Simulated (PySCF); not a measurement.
```xyz
4
charge 0, multiplicity 1
O    -1.5593    0.5301    0.4051
B    -0.4256    0.1387    0.2416
O     0.8174   -0.2945    0.1199
H     1.1718   -0.3574   -0.7700
```

Describe the molecule in this file.

It has 4 atoms: 1 boron, 1 hydrogen and 2 oxygen (BHO2). Its SMILES string is `O=BO`. All atoms lie on one plane. Coordination: 1 B linear; 1 O bent.

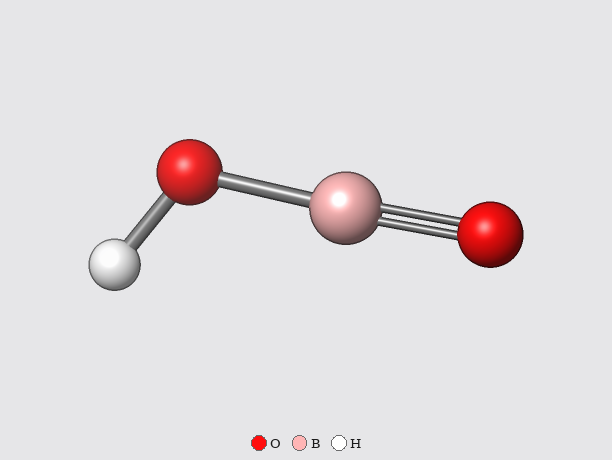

Figure made from data computed with PySCF.

The wB97M-V/def2-TZVPP run behind this (4 atoms in its input) took 66 s of wall time on 2 threads of Arm Neoverse V1. The host was shared, so the time is rough.
